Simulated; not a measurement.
**Single-point calculation of Lu**

Lu (P6₃/mmc, 2 atoms in the cell), computed with DFT, r2SCAN, plane waves, PAW, no spin polarisation.

Figures and captions count atoms from 1; the log counts them from 0 in places.

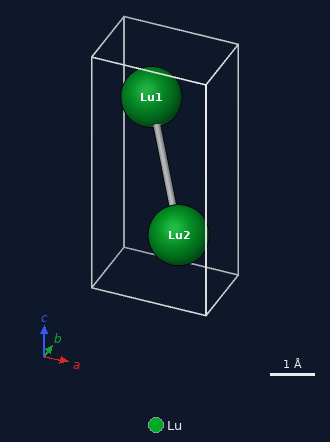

**Figure 1.** The input geometry (ball-and-stick view of the cell of the calculation, seen slightly off an axis; atoms are numbered from 1 in the order of the input).

## Input file
```yaml
crystal:
  lattice:
    - [3.5048427637, 0.0, 0.0]
    - [-1.7524213819, 3.0352828697, 0.0]
    - [0.0, 0.0, 5.4508286542]
  atoms:
    - { symbol: Lu, position: [0.3333333333, 0.6666666667, 0.75] }
    - { symbol: Lu, position: [0.6666666667, 0.3333333333, 0.25] }
basis:
  ecutwfc: 500
kpoints:
  mp_grid: { grid: [18, 18, 10] }
hamiltonian:
  xc: r2scan
scf:
  occupations: { method: gaussian, width: 0.1 }
output:
  forces: true
  eigenvalues: true
  stress: true
```

Run on 4 threads of Arm Neoverse V2, 24 GiB of memory available, shared host.

Launched with:
```bash
dft run input.yaml --threads 4 --pin off --max-ram 10240MiB --backend cpu --events-out ev --progress --plain --runs-dir out
```

## Output
```
band count auto-derived: 31, from the close of a first SCF at 30 (N_el = 50.0; filled up to band 25; 30 by the electrons, moments and atoms)
Engine: dft, aarch64-unknown-linux-gnu
Pseudopotentials: kind: paw
Pseudopotential: Lu, paw, valence charge 25, recommended cutoff 500 eV (meta_gga), Lu.paw
Functional definition: r2SCAN
  parameter k0 = 0.174
  parameter k1 = 0.065
  parameter a1 = 4.9479
  exchange = r2scan_x(k0 = k0, k1 = k1, a1 = a1)
  correlation = r2scan_c
Crystal: 2 atoms, lattice volume = 57.987 Å³
Basis set: ecut = 500 eV, 1459 PW (Γ), exchange–correlation on 108×108×160 points (64 copies of the dense FFT grid, shifted against one another)
Bands: 30, of which v1, the nominal top of the filled ones, is band 25 counted from 1 (24 counted from 0)
Symmetry: 24 space group operations
Space group: P63/mmc (ITA 194), of the structure as read, at distance tolerance 3.9e-5 Å
k-points: 222 of 3240
Non-local potential: Lu, projectors of the file, l = 0: 3, l = 1: 2, l = 2: 2, l = 3: 3
PAW form: soft (Blöchl's): semilocal exchange-correlation on the pseudo side does not see the compensation charge
PAW frozen core: Lu, regenerated for the run's functional (the file was generated under x = pbe(κ = 0.804, μ = 0.2195149727645171), c = pbe(β = 0.06672455060314922))
PAW one-centre angular grid: Lu, 974 points (default); XC on 160 Gauss nodes
Initial density: superposition of atomic densities (neutral atoms: chi_scale 0, normalization atom), corrected by the library's trained network
Initial wavefunctions: pseudopotential atomic-orbital guess
Functional: x = r2scan, c = r2scan; τ floored in thin density (d = 2e-4 eV/Å³)
SCF iter   1: F=—  HF=-29487.412170 eV  |F-HF|=—  |Δ(HF+E_count)|=         —  Δρ=9.25e-3  dr2=3.02e-2  dr2_τ=2.08e-2  ethr=1.77e-3  ⟨swp⟩=5.4  Hψ=25878  notcnv=0
preconditioner: auto → Kerker (q_TF=auto, 2.662 Å⁻¹)  [metal: Δε(μ)=0.008 eV  Ē_g=12.999 eV  σ=0.100 eV  W_gap=0.04  n_scr=22 (ndim 8)  ℏωp=33.1 eV  f_vac=0.000  D(μ)=3.43/eV (n_scr^D=34)]
SCF iter   2: F=—  HF=-29487.410938 eV  |F-HF|=—  |Δ(HF+E_count)|=   1.23e-3  Δρ=6.49e-3  dr2=1.09e-2  dr2_τ=4.44e-3  ethr=6.04e-5  ⟨swp⟩=3.8  Hψ=21045  notcnv=0  defer=92
SCF iter   3: F=—  HF=-29487.399414 eV  |F-HF|=—  |Δ(HF+E_count)|=   1.15e-2  Δρ=3.55e-3  dr2=3.17e-3  dr2_τ=2.88e-4  ethr=2.19e-5  ⟨swp⟩=2.0  Hψ=14523  notcnv=0  defer=92
SCF iter   4: F=—  HF=-29487.401606 eV  |F-HF|=—  |Δ(HF+E_count)|=   2.19e-3  Δρ=7.79e-4  dr2=3.20e-4  dr2_τ=1.27e-5  ethr=6.34e-6  ⟨swp⟩=2.0  Hψ=12128  notcnv=0  defer=92
SCF iter   5: F=—  HF=-29487.401521 eV  |F-HF|=—  |Δ(HF+E_count)|=   8.49e-5  Δρ=2.36e-4  dr2=4.10e-5  dr2_τ=1.68e-6  ethr=6.40e-7  ⟨swp⟩=2.0  Hψ=12127  notcnv=0  defer=92
SCF iter   6: F=—  HF=-29487.401527 eV  |F-HF|=—  |Δ(HF+E_count)|=   5.67e-6  Δρ=6.21e-5  dr2=1.34e-6  dr2_τ=5.32e-7  ethr=8.21e-8  ⟨swp⟩=2.0  Hψ=11338  notcnv=0  defer=92
SCF iter   7: F=-29487.401523 eV  HF=-29487.401523 eV  |F-HF|=2.68e-8  |Δ(HF+E_count)|=   3.19e-6  Δρ=7.78e-6  dr2=2.21e-8  dr2_τ=3.29e-9  ethr=2.00e-10  ⟨swp⟩=7.6  Hψ=45730  notcnv=0
SCF 1, on 30 bands, converged in 7 iterations: F = -29487.401523 eV; the run's SCF on all bands comes behind
  greatest PAW one-centre occupation: 0.996 electrons in one spin orbital (limit 2), on the Lu atom at site 1 (counted from 0), in its partial waves of l = 0
The result of the SCF on 30 bands, without a stress, told ahead of the SCF on all bands, whose result is the run's:
SCF converged after 7 iterations
Free energy (F): -29487.401523 eV
Harris-Foulkes:  -29487.401523 eV  (|F-HF|=2.68e-8)
Internal energy: -29487.384179 eV  (E = F + TS)
E sigma→0 (E₀):  -29487.392851 eV
Entropy (-TS):   -0.017345 eV (-8.672 meV/atom)
Fermi energy:    13.699880 eV
--- Per-component energies (eV) ---
  E_band       = -27.925336
  E_kinetic    = 836.893895
  E_local      = -13446.676554  (includes V_loc(G=0)·N_el)
  E_nonlocal   = 1140.571691
  E_hartree    = 5633.677310
  E_xc         = -427.460118
  E_vxc        = -582.210537  (∫ρ·V_xc dr)
  E_paw        = -14767.614223  (= ΣΔE_a)
  E_vpaw       = 724.313273  (= ΣTr[D̂ρ^β])
  E_aug_tail   = 0.000026  (compensation charges beyond the density's cutoff)
  E_vtau       = 31.840292  (kinetic-family band-sum trace: ∫τ·v_τ [+ j·A + Jᵃ·Aᵃ] dr)
  E_ewald      = -8458.131252
  E_core_change = 1.355046  (= ΣΔE_core)
  E_smearing   = -0.017345  (= −TS)
  E_closure    = -0.000000  (closes the sum)
  Σ components = -29487.401523   (vs F -29487.401523, Δ=0.00e0)
--- Forces (eV/Å), atoms counted from 1 ---
  atom   1  Lu    -0.00000000    -0.00000000     0.00000000
  atom   2  Lu     0.00000000     0.00000000    -0.00000000
  max |Σ_I F_I| component: 0.00e0 eV/Å
--- Band table (eV; the first three rows and the last of 222) ---
  k-point 0: bands = ["-44.0901", "-44.0502", "-14.4289", "-13.9741", "-13.9741", "-13.8862", "-13.8862", "-13.8572", "7.4044", "8.7165", "8.7278", "8.7364", "8.7598", "8.7598", "8.7661", "8.7661", "8.7785", "8.7785", "8.7854", "8.8108", "8.8108", "8.8316", "8.8361", "11.3052", "14.2805", "16.1449", "16.1449", "16.6660", "16.9559", "16.9559"]
  k-point 1: bands = ["-44.0891", "-44.0512", "-14.4156", "-13.9720", "-13.9720", "-13.8883", "-13.8883", "-13.8720", "7.4829", "8.7137", "8.7323", "8.7345", "8.7528", "8.7528", "8.7742", "8.7742", "8.7749", "8.7749", "8.7851", "8.8139", "8.8139", "8.8317", "8.8360", "11.1987", "14.2741", "16.0937", "16.0937", "16.5765", "16.8774", "16.8774"]
  k-point 2: bands = ["-44.0863", "-44.0540", "-14.3770", "-13.9658", "-13.9658", "-13.9147", "-13.8946", "-13.8946", "7.7143", "8.7101", "8.7294", "8.7408", "8.7458", "8.7458", "8.7653", "8.7653", "8.7836", "8.7871", "8.7871", "8.8192", "8.8192", "8.8320", "8.8357", "10.8814", "14.3035", "16.0000", "16.0000", "16.3230", "16.6810", "16.6810"]
  k-point 221: bands = ["-44.0508", "-44.0508", "-14.3063", "-14.3063", "-14.1623", "-14.1623", "-13.9498", "-13.9498", "8.7539", "8.7539", "8.7600", "8.7600", "8.7606", "8.7606", "8.7715", "8.7715", "8.7781", "8.7781", "8.7868", "8.7868", "8.8123", "8.8123", "13.1870", "13.1870", "13.2339", "13.2339", "14.0272", "14.0272", "17.4431", "17.4431"]
Bands: 31, of which v1, the nominal top of the filled ones, is band 25 counted from 1 (24 counted from 0)
Initial density: handed on by an earlier stage of this run
iter 1 solved again at ethr=5.94e-9 eV; its pass at ethr=3.10e-3 eV (dr2=2.97e-6 eV) is discarded
SCF iter   1: F=—  HF=-29487.401523 eV  |F-HF|=—  |Δ(HF+E_count)|=         —  Δρ=8.16e-6  dr2=2.40e-8  dr2_τ=3.30e-9  ethr=5.94e-9  ⟨swp⟩=5.0  Hψ=54256  notcnv=0
preconditioner: auto → Kerker (q_TF=auto, 2.662 Å⁻¹)  [metal: Δε(μ)=0.004 eV  Ē_g=13.228 eV  σ=0.100 eV  W_gap=0.02  n_scr=22 (ndim 8)  ℏωp=33.1 eV  f_vac=0.000  D(μ)=3.47/eV (n_scr^D=34)]
SCF iter   2: F=-29487.401523 eV  HF=-29487.401523 eV  |F-HF|=1.66e-8  |Δ(HF+E_count)|=   4.01e-7  Δρ=5.11e-6  dr2=1.16e-8  dr2_τ=1.22e-9  ethr=4.80e-11  ⟨swp⟩=7.4  Hψ=35706  notcnv=0
SCF 2 converged in 2 iterations: F = -29487.401523 eV  dr2 = 1.16e-8
SCF converged after 9 iterations (7 of them on 30 bands)
Free energy (F): -29487.401523 eV
Harris-Foulkes:  -29487.401523 eV  (|F-HF|=1.66e-8)
Internal energy: -29487.384179 eV  (E = F + TS)
E sigma→0 (E₀):  -29487.392851 eV
Entropy (-TS):   -0.017345 eV (-8.672 meV/atom)
Fermi energy:    13.699895 eV
--- Per-component energies (eV) ---
  E_band       = -27.910561
  E_kinetic    = 836.893385
  E_local      = -13446.655778  (includes V_loc(G=0)·N_el)
  E_nonlocal   = 1140.582811
  E_hartree    = 5633.660304
  E_xc         = -427.459950
  E_vxc        = -582.210335  (∫ρ·V_xc dr)
  E_paw        = -14767.628771  (= ΣΔE_a)
  E_vpaw       = 724.309761  (= ΣTr[D̂ρ^β])
  E_aug_tail   = 0.000026  (compensation charges beyond the density's cutoff)
  E_vtau       = 31.840271  (kinetic-family band-sum trace: ∫τ·v_τ [+ j·A + Jᵃ·Aᵃ] dr)
  E_ewald      = -8458.131252
  E_core_change = 1.355046  (= ΣΔE_core)
  E_smearing   = -0.017345  (= −TS)
  E_closure    = 0.000000  (closes the sum)
  Σ components = -29487.401523   (vs F -29487.401523, Δ=0.00e0)
--- Forces (eV/Å), atoms counted from 1 ---
  atom   1  Lu    -0.00000000     0.00000000     0.00000000
  atom   2  Lu     0.00000000    -0.00000000    -0.00000000
  max |Σ_I F_I| component: 1.85e-17 eV/Å
--- Stress (GPa, compression-positive) ---
       -0.000300       0.000000       0.000000
       -0.000000      -0.000300      -0.000000
        0.000000      -0.000000       0.001008
  P = ⅓ Tr σ = 0.0001 GPa (0.001 kbar)
--- Band table (eV; the first three rows and the last of 222) ---
  k-point 0: bands = ["-44.0899", "-44.0500", "-14.4287", "-13.9740", "-13.9740", "-13.8860", "-13.8860", "-13.8570", "7.4044", "8.7170", "8.7283", "8.7368", "8.7603", "8.7603", "8.7665", "8.7665", "8.7790", "8.7790", "8.7859", "8.8113", "8.8113", "8.8321", "8.8365", "11.3052", "14.2805", "16.1449", "16.1449", "16.6660", "16.9559", "16.9559", "17.4886"]
  k-point 1: bands = ["-44.0889", "-44.0510", "-14.4155", "-13.9719", "-13.9719", "-13.8882", "-13.8882", "-13.8719", "7.4829", "8.7141", "8.7328", "8.7349", "8.7532", "8.7532", "8.7747", "8.7747", "8.7754", "8.7754", "8.7855", "8.8143", "8.8143", "8.8322", "8.8364", "11.1987", "14.2741", "16.0937", "16.0937", "16.5765", "16.8775", "16.8775", "17.6299"]
  k-point 2: bands = ["-44.0861", "-44.0539", "-14.3769", "-13.9657", "-13.9657", "-13.9146", "-13.8945", "-13.8945", "7.7143", "8.7105", "8.7298", "8.7413", "8.7462", "8.7462", "8.7657", "8.7657", "8.7840", "8.7876", "8.7876", "8.8197", "8.8197", "8.8325", "8.8361", "10.8814", "14.3035", "16.0000", "16.0000", "16.3230", "16.6810", "16.6810", "17.9874"]
  k-point 221: bands = ["-44.0506", "-44.0506", "-14.3062", "-14.3062", "-14.1622", "-14.1622", "-13.9497", "-13.9497", "8.7544", "8.7544", "8.7604", "8.7604", "8.7610", "8.7610", "8.7719", "8.7719", "8.7785", "8.7785", "8.7872", "8.7872", "8.8127", "8.8127", "13.1870", "13.1870", "13.2339", "13.2339", "14.0272", "14.0272", "17.4432", "17.4432", "19.3917"]
```

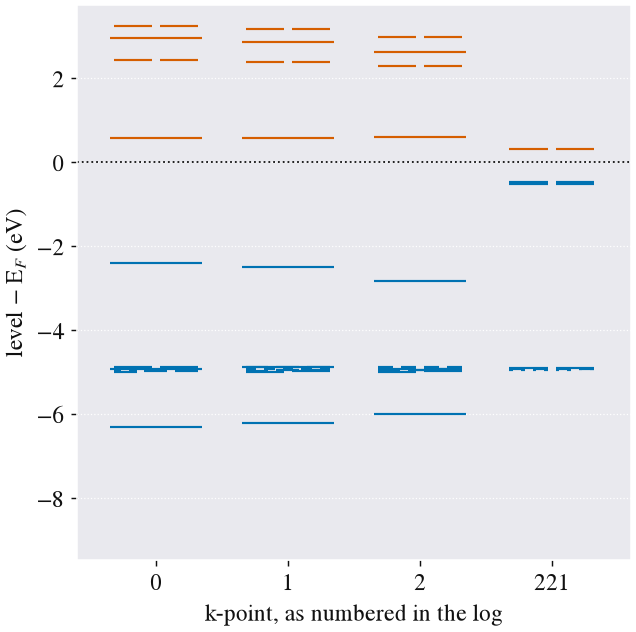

**Figure 2.** Kohn–Sham levels near the Fermi level (dotted) at the few k-points that the log prints; levels within 0.02 eV of each other stand side by side. The system is metallic on the full mesh.

## Key numbers

```json
{"quantity": "outcome", "value": "converged"}
{"quantity": "space group (tolerance 0.01 Å)", "value": "P6₃/mmc (194)"}
{"quantity": "electrons treated", "value": "50"}
{"quantity": "free energy", "value": "−29487.4015 eV"}
{"quantity": "Fermi energy", "value": "13.700 eV"}
{"quantity": "gap on the k-point mesh", "value": "none (metallic)"}
{"quantity": "pressure", "value": "0.00 GPa"}
{"quantity": "largest force (length of the vector)", "value": "under 0.001 eV/Å"}
{"quantity": "wall time", "value": "17 s (CPU time 68 s)"}
{"quantity": "peak memory", "value": "0.74 GiB"}
```

Settings chosen away from the usual ones: kpoints.mp_grid.grid set to [18, 18, 10] (from [12, 12, 7]).
